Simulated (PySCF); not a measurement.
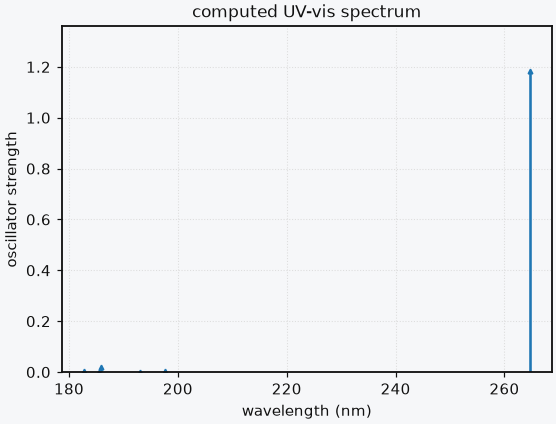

Computed absorption of C₇H₁₀, SMILES C=C/C=C/C(=C)C. Vertical TDDFT excitations, CAM-B3LYP/def2-SVPD (IEF-PCM acetone), PySCF 2.14.0, at a PBE0-D3(BJ)/def2-SVP geometry (no frequency check). Only the first 6 singlet excitations are included.

**Does any vertical transition fall in the visible?**

No singlet lies below 3.1 eV (beyond 400 nm), so at this level no vertical transition falls in the visible.

**Where is the lowest singlet, and is it bright?**

S1 lies at 4.69 eV (265 nm) with f = 1.182, mainly HOMO → LUMO (98 %); it is bright.

Caveats: one conformer of a flexible molecule; core orbitals are frozen in the response.

Time and hardware: the TDDFT CAM-B3LYP/def2-SVPD run behind this took 30 s (wall time) on one thread of Intel Xeon Platinum 8375C. Shared host.
